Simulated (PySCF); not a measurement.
# C3H8AlN: core binding energies at several levels of theory, part 3 of 4

PySCF 2.14.0. Atoms count from 0. The steps go on from the part before.

## (7) Core-electron binding energies: HF, X2C

The job: settings as JSON, then the geometry in Å.

```
{"job": {"kind": "xps", "xc": "HF"}, "charge": 0, "multiplicity": 1}
C      2.768204     0.256333     0.495149
C      1.431244     0.193443     0.607966
Al     0.334555    -0.143229    -0.962932
N     -1.437889    -0.238972    -0.844421
C     -2.285191    -0.091222     0.314211
H      3.277370     0.122625    -0.468616
H      3.431561     0.443930     1.349778
H      1.021251     0.341608     1.617263
H      0.995493    -0.341173    -2.393655
H     -1.975891    -0.418915    -1.687425
H     -2.990162     0.756886     0.226493
H     -1.675817     0.096108     1.212518
H     -2.888889    -0.994322     0.523334
```

With the program's defaults for keys left out, this is: delta-SCF UKS HF, pcX-2 on the ionised atom, pcseg-1 elsewhere, spin-free X2C.

What it wrote:

```text
ground state, core basis on atom 0 (C), 145 functions
  cycle   1  E = -415.00135419  |g| = 3.85e-01
  cycle   2  E = -415.05318291  |g| = 1.36e-01
  cycle   3  E = -415.05839674  |g| = 6.15e-02
  cycle   4  E = -415.05946450  |g| = 8.42e-03
  cycle   5  E = -415.05949006  |g| = 2.65e-03
  cycle   6  E = -415.05949357  |g| = 6.21e-04
  cycle   7  E = -415.05949387  |g| = 1.75e-04
  E(ground) = -415.05949387 Eh
hole in C 1s of atom 0
  cycle   1  E = -403.81441645  |g| = 1.49e+00
  cycle   2  E = -404.12609931  |g| = 8.82e-01
  cycle   3  E = -404.38323101  |g| = 1.26e-01
  cycle   4  E = -404.39177601  |g| = 3.85e-02
  cycle   5  E = -404.39319433  |g| = 2.28e-02
  cycle   6  E = -404.39477771  |g| = 1.54e-02
  cycle   7  E = -404.39592412  |g| = 1.21e-02
  cycle   8  E = -404.39675304  |g| = 9.28e-03
  cycle   9  E = -404.39748491  |g| = 4.15e-03
  cycle  10  E = -404.39760798  |g| = 1.08e-03
  cycle  11  E = -404.39761139  |g| = 4.13e-04
  E(ion) = -404.39761139 Eh   <S^2> = 0.9596   hole on atom = 1.000   binding energy = 290.125 eV
ground state, core basis on atom 1 (C), 145 functions
  cycle   1  E = -415.06169017  |g| = 2.64e-02
  cycle   2  E = -415.06176137  |g| = 5.11e-03
  cycle   3  E = -415.06176666  |g| = 2.94e-03
  cycle   4  E = -415.06176874  |g| = 2.63e-04
  E(ground) = -415.06176874 Eh
hole in C 1s of atom 1
  cycle   1  E = -403.85037687  |g| = 1.49e+00
  cycle   2  E = -404.15648275  |g| = 8.88e-01
  cycle   3  E = -404.41941005  |g| = 1.30e-01
  cycle   4  E = -404.42742583  |g| = 3.49e-02
  cycle   5  E = -404.42855872  |g| = 2.07e-02
  cycle   6  E = -404.42989568  |g| = 1.52e-02
  cycle   7  E = -404.43112087  |g| = 1.21e-02
  cycle   8  E = -404.43204014  |g| = 9.44e-03
  cycle   9  E = -404.43283881  |g| = 4.49e-03
  cycle  10  E = -404.43297541  |g| = 1.26e-03
  cycle  11  E = -404.43298278  |g| = 4.05e-04
  E(ion) = -404.43298278 Eh   <S^2> = 0.9671   hole on atom = 1.000   binding energy = 289.224 eV
ground state, core basis on atom 2 (Al), 156 functions
  cycle   1  E = -415.10791757  |g| = 6.51e-02
  cycle   2  E = -415.10816115  |g| = 7.42e-03
  cycle   3  E = -415.10817404  |g| = 3.03e-03
  cycle   4  E = -415.10817655  |g| = 6.93e-04
  cycle   5  E = -415.10817678  |g| = 2.30e-04
  E(ground) = -415.10817678 Eh
hole in Al 1s of atom 2
  cycle   1  E = -356.54509974  |g| = 3.96e+00
  cycle   2  E = -357.44520164  |g| = 9.62e-01
  cycle   3  E = -357.53030639  |g| = 8.91e-02
  cycle   4  E = -357.53273995  |g| = 3.80e-02
  cycle   5  E = -357.53342721  |g| = 7.32e-03
  cycle   6  E = -357.53348639  |g| = 3.48e-03
  cycle   7  E = -357.53350427  |g| = 1.80e-03
  cycle   8  E = -357.53351410  |g| = 1.12e-03
  cycle   9  E = -357.53351890  |g| = 8.23e-04
  cycle  10  E = -357.53352297  |g| = 5.56e-04
  cycle  11  E = -357.53352515  |g| = 3.07e-04
  E(ion) = -357.53352515 Eh   <S^2> = 0.7554   hole on atom = 1.000   binding energy = 1566.686 eV
hole in Al 2p of atom 2
  cycle   1  E = -411.93421520  |g| = 1.06e+00
  cycle   2  E = -412.17907640  |g| = 3.36e-01
  cycle   3  E = -412.19932513  |g| = 4.10e-02
  cycle   4  E = -412.20024407  |g| = 2.15e-02
  cycle   5  E = -412.20055106  |g| = 6.71e-03
  cycle   6  E = -412.20065917  |g| = 4.78e-03
  cycle   7  E = -412.20072284  |g| = 3.41e-03
  cycle   8  E = -412.20078902  |g| = 2.16e-03
  cycle   9  E = -412.20081595  |g| = 1.16e-03
  cycle  10  E = -412.20082495  |g| = 5.57e-04
  cycle  11  E = -412.20082597  |g| = 3.17e-04
  E(ion) = -412.20082597 Eh   <S^2> = 0.7711   hole on atom = 1.003   binding energy = 79.113 eV
  2p3/2 = 78.938 eV   2p1/2 = 79.339 eV
ground state, core basis on atom 3 (N), 145 functions
  cycle   1  E = -415.07443382  |g| = 3.11e-02
  cycle   2  E = -415.07453921  |g| = 5.24e-03
  cycle   3  E = -415.07454521  |g| = 2.76e-03
  cycle   4  E = -415.07454705  |g| = 5.69e-04
  cycle   5  E = -415.07454722  |g| = 1.37e-04
  E(ground) = -415.07454722 Eh
hole in N 1s of atom 3
  cycle   1  E = -399.54387889  |g| = 1.85e+00
  cycle   2  E = -399.95929616  |g| = 1.04e+00
  cycle   3  E = -400.24724643  |g| = 1.08e-01
  cycle   4  E = -400.25155887  |g| = 2.22e-02
  cycle   5  E = -400.25210964  |g| = 1.23e-02
  cycle   6  E = -400.25233566  |g| = 5.32e-03
  cycle   7  E = -400.25238273  |g| = 1.82e-03
  cycle   8  E = -400.25238759  |g| = 6.66e-04
  cycle   9  E = -400.25238818  |g| = 3.02e-04
  E(ion) = -400.25238818 Eh   <S^2> = 0.7772   hole on atom = 1.000   binding energy = 403.331 eV
ground state, core basis on atom 4 (C), 145 functions
  cycle   1  E = -415.05799321  |g| = 2.81e-02
  cycle   2  E = -415.05808275  |g| = 9.94e-03
  cycle   3  E = -415.05810116  |g| = 3.41e-03
  cycle   4  E = -415.05810399  |g| = 4.80e-04
  E(ground) = -415.05810399 Eh
hole in C 1s of atom 4
  cycle   1  E = -403.80712935  |g| = 1.49e+00
  cycle   2  E = -404.16513308  |g| = 7.52e-01
  cycle   3  E = -404.34795535  |g| = 1.06e-01
  cycle   4  E = -404.35273867  |g| = 2.47e-02
  cycle   5  E = -404.35335347  |g| = 1.66e-02
  cycle   6  E = -404.35382410  |g| = 9.36e-03
  cycle   7  E = -404.35406297  |g| = 2.67e-03
  cycle   8  E = -404.35408066  |g| = 6.82e-04
  cycle   9  E = -404.35408149  |g| = 2.28e-04
  E(ion) = -404.35408149 Eh   <S^2> = 0.7903   hole on atom = 1.000   binding energy = 291.271 eV
```

Run time: 22 s. Hardware: 1 thread of Arm Neoverse V2, shared host; peak memory 0.51 GiB.

The holes in one table. −ε is the ground-state orbital energy:

```tsv
hole	stands for	environment	ΔSCF (eV; 2p as the shell's mean)	−ε (eV)	⟨S²⟩
C1s on C0	C0	terminal =CH2 carbon	290.12 (doubtful)	306.0	0.960
C1s on C1	C1	alkene CH	289.22 (doubtful)	305.1	0.967
Al1s on Al2	Al2	aluminium bonded to C, N, H	1566.69	1593.6	0.755
Al2p on Al2	Al2	aluminium bonded to C, N, H	79.07	86.3	0.771
N1s on N3	N3	nitrogen bonded to C, Al, H	403.33	422.6	0.777
C1s on C4	C4	methyl carbon bonded to N	291.27	306.2	0.790
```

Doubtful: the ion did not converge, its hole moved, or its ⟨S²⟩ is well above 0.75.

With the spin-orbit splitting: Al2 2p3/2 78.94, 2p1/2 79.34 eV. The table gives each 2p level as the mean over the whole 2p shell (two parts 2p3/2, one part 2p1/2), which differs a little from the single hole in the log.

## (8) Core holes by ΔSCF: SCAN, X2C

Same as in step 7 but for these lines:

```diff
@@ -1,2 +1,2 @@
-{"job": {"kind": "xps", "xc": "HF"}, "charge": 0, "multiplicity": 1}
+{"job": {"kind": "xps", "basis": "pcX-1"}, "charge": 0, "multiplicity": 1}
 C      2.768204     0.256333     0.495149
```

Level: delta-SCF UKS SCAN, pcX-1 on the ionised atom, pcseg-1 elsewhere, spin-free X2C.

What it wrote:

```text
ground state, core basis on atom 0 (C), 124 functions
  cycle   1  E = -416.53325762  |g| = 6.13e-01
  cycle   2  E = -416.31992369  |g| = 1.07e+00
  cycle   3  E = -416.61767451  |g| = 2.18e-01
  cycle   4  E = -416.63057514  |g| = 4.20e-02
  cycle   5  E = -416.63104039  |g| = 1.48e-02
  cycle   6  E = -416.63106890  |g| = 1.10e-02
  cycle   7  E = -416.63110333  |g| = 1.85e-03
  cycle   8  E = -416.63110406  |g| = 3.47e-04
  E(ground) = -416.67151529 Eh
hole in C 1s of atom 0
  cycle   1  E = -405.38331837  |g| = 1.50e+00
  cycle   2  E = -403.48085943  |g| = 2.11e+00
  cycle   3  E = -405.53403713  |g| = 8.74e-01
  cycle   4  E = -405.89354205  |g| = 3.83e-01
  cycle   5  E = -405.95218985  |g| = 1.53e-01
  cycle   6  E = -405.95127015  |g| = 1.22e-01
  cycle   7  E = -405.96401019  |g| = 1.68e-02
  cycle   8  E = -405.96394380  |g| = 2.05e-02
  cycle   9  E = -405.96427975  |g| = 4.44e-03
  cycle  10  E = -405.96432934  |g| = 3.04e-03
  cycle  11  E = -405.96436066  |g| = 2.99e-03
  cycle  12  E = -405.96437854  |g| = 2.60e-03
  cycle  13  E = -405.96438644  |g| = 6.20e-04
  cycle  14  E = -405.96438864  |g| = 1.63e-04
  E(ion) = -406.00382312 Eh   <S^2> = 0.8463   hole on atom = 1.000   binding energy = 290.283 eV
ground state, core basis on atom 1 (C), 124 functions
  cycle   1  E = -416.63056179  |g| = 6.17e-02
  cycle   2  E = -416.62667125  |g| = 1.32e-01
  cycle   3  E = -416.63149916  |g| = 5.39e-03
  cycle   4  E = -416.63150703  |g| = 2.47e-03
  cycle   5  E = -416.63150837  |g| = 1.19e-03
  cycle   6  E = -416.63150782  |g| = 2.24e-04
  E(ground) = -416.67184272 Eh
hole in C 1s of atom 1
  cycle   1  E = -405.40877404  |g| = 1.50e+00
  cycle   2  E = -403.31460639  |g| = 2.11e+00
  cycle   3  E = -405.49126543  |g| = 9.28e-01
  cycle   4  E = -405.93168218  |g| = 3.44e-01
  cycle   5  E = -405.97619441  |g| = 1.56e-01
  cycle   6  E = -405.98043936  |g| = 9.45e-02
  cycle   7  E = -405.98867603  |g| = 1.29e-02
  cycle   8  E = -405.98879467  |g| = 1.05e-02
  cycle   9  E = -405.98889734  |g| = 4.98e-03
  cycle  10  E = -405.98895532  |g| = 3.26e-03
  cycle  11  E = -405.98899311  |g| = 2.75e-03
  cycle  12  E = -405.98902603  |g| = 1.75e-03
  cycle  13  E = -405.98904353  |g| = 1.13e-03
  cycle  14  E = -405.98904613  |g| = 3.45e-04
  E(ion) = -406.02862842 Eh   <S^2> = 0.8316   hole on atom = 1.000   binding energy = 289.617 eV
ground state, core basis on atom 2 (Al), 136 functions
  cycle   1  E = -416.70806325  |g| = 1.57e-01
  cycle   2  E = -416.70697796  |g| = 8.02e-02
  cycle   3  E = -416.70585072  |g| = 9.64e-02
  cycle   4  E = -416.70852634  |g| = 1.29e-02
  cycle   5  E = -416.70855897  |g| = 3.07e-03
  cycle   6  E = -416.70856179  |g| = 4.66e-04
  E(ground) = -416.71217546 Eh
hole in Al 1s of atom 2
  cycle   1  E = -358.14830266  |g| = 3.97e+00
  cycle   2  E = -358.19517740  |g| = 2.03e+00
  cycle   3  E = -358.69218280  |g| = 8.58e-01
  cycle   4  E = -359.02239812  |g| = 4.90e-01
  cycle   5  E = -359.13031527  |g| = 1.78e-01
  cycle   6  E = -359.14682935  |g| = 7.31e-02
  cycle   7  E = -359.14944537  |g| = 3.61e-02
  cycle   8  E = -359.15012844  |g| = 1.27e-02
  cycle   9  E = -359.15021783  |g| = 2.76e-03
  cycle  10  E = -359.15022415  |g| = 9.99e-04
  cycle  11  E = -359.15022437  |g| = 4.98e-04
  E(ion) = -359.15847038 Eh   <S^2> = 0.7530   hole on atom = 1.000   binding energy = 1566.116 eV
hole in Al 2p of atom 2
  cycle   1  E = -413.48087921  |g| = 1.07e+00
  cycle   2  E = -413.30230388  |g| = 1.02e+00
  cycle   3  E = -413.63995230  |g| = 4.39e-01
  cycle   4  E = -413.75051480  |g| = 1.41e-01
  cycle   5  E = -413.75703041  |g| = 7.17e-02
  cycle   6  E = -413.75975976  |g| = 2.88e-02
  cycle   7  E = -413.76023055  |g| = 1.18e-02
  cycle   8  E = -413.76030125  |g| = 5.90e-03
  cycle   9  E = -413.76032585  |g| = 1.47e-03
  cycle  10  E = -413.76032924  |g| = 1.09e-03
  cycle  11  E = -413.76033249  |g| = 5.49e-04
  cycle  12  E = -413.76033414  |g| = 2.08e-04
  E(ion) = -413.77087842 Eh   <S^2> = 0.7600   hole on atom = 1.003   binding energy = 80.037 eV
  2p3/2 = 79.615 eV   2p1/2 = 80.151 eV
ground state, core basis on atom 3 (N), 124 functions
  cycle   1  E = -416.63141069  |g| = 3.93e-02
  cycle   2  E = -416.63060585  |g| = 6.97e-02
  cycle   3  E = -416.63168880  |g| = 6.51e-03
  cycle   4  E = -416.63169800  |g| = 2.37e-03
  cycle   5  E = -416.63170104  |g| = 5.88e-04
  cycle   6  E = -416.63169944  |g| = 1.50e-04
  E(ground) = -416.66987232 Eh
hole in N 1s of atom 3
  cycle   1  E = -401.07755474  |g| = 1.86e+00
  cycle   2  E = -400.43544278  |g| = 2.05e+00
  cycle   3  E = -401.72928643  |g| = 3.95e-01
  cycle   4  E = -401.75890581  |g| = 2.14e-01
  cycle   5  E = -401.78521845  |g| = 7.98e-02
  cycle   6  E = -401.78867216  |g| = 3.03e-02
  cycle   7  E = -401.78917821  |g| = 5.25e-03
  cycle   8  E = -401.78919335  |g| = 2.24e-03
  cycle   9  E = -401.78919620  |g| = 9.98e-04
  cycle  10  E = -401.78919660  |g| = 2.25e-04
  E(ion) = -401.82738060 Eh   <S^2> = 0.7647   hole on atom = 1.000   binding energy = 403.885 eV
ground state, core basis on atom 4 (C), 124 functions
  cycle   1  E = -416.63034959  |g| = 4.14e-02
  cycle   2  E = -416.62977562  |g| = 6.38e-02
  cycle   3  E = -416.63067749  |g| = 9.15e-03
  cycle   4  E = -416.63069014  |g| = 5.60e-03
  cycle   5  E = -416.63069780  |g| = 5.51e-04
  cycle   6  E = -416.63069848  |g| = 2.37e-04
  E(ground) = -416.67054838 Eh
hole in C 1s of atom 4
  cycle   1  E = -405.36926587  |g| = 1.50e+00
  cycle   2  E = -403.85678795  |g| = 2.08e+00
  cycle   3  E = -405.63814143  |g| = 7.00e-01
  cycle   4  E = -405.85134969  |g| = 3.95e-01
  cycle   5  E = -405.91719604  |g| = 9.24e-02
  cycle   6  E = -405.91974273  |g| = 4.93e-02
  cycle   7  E = -405.92098627  |g| = 1.82e-02
  cycle   8  E = -405.92115513  |g| = 9.48e-03
  cycle   9  E = -405.92121906  |g| = 3.47e-03
  cycle  10  E = -405.92123173  |g| = 1.34e-03
  cycle  11  E = -405.92123361  |g| = 3.65e-04
  E(ion) = -405.96013443 Eh   <S^2> = 0.7709   hole on atom = 1.000   binding energy = 291.445 eV
```

Run time: 29 s. Hardware: 1 thread of Arm Neoverse V2, shared host; peak memory 0.51 GiB.

The holes in one table. −ε is the ground-state orbital energy:

```tsv
hole	stands for	environment	ΔSCF (eV; 2p as the shell's mean)	−ε (eV)	⟨S²⟩
C1s on C0	C0	terminal =CH2 carbon	290.28	273.7	0.846
C1s on C1	C1	alkene CH	289.62	273.0	0.832
Al1s on Al2	Al2	aluminium bonded to C, N, H	1566.12	1517.4	0.753
Al2p on Al2	Al2	aluminium bonded to C, N, H	79.79	70.1	0.760
N1s on N3	N3	nitrogen bonded to C, Al, H	403.88	385.1	0.765
C1s on C4	C4	methyl carbon bonded to N	291.45	274.1	0.771
```

With the spin-orbit splitting: Al2 2p3/2 79.62, 2p1/2 80.15 eV. The table gives each 2p level as the mean over the whole 2p shell (two parts 2p3/2, one part 2p1/2), which differs a little from the single hole in the log.

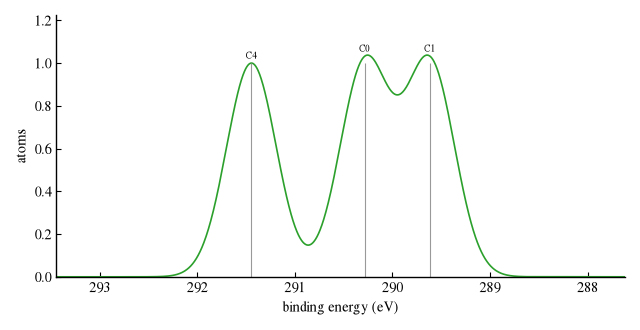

The C1s photoelectron lines, weighted by the number of atoms. Lines are broadened to a width of 0.60 eV (Gaussian).

(Part 3 of 4 ends here.)
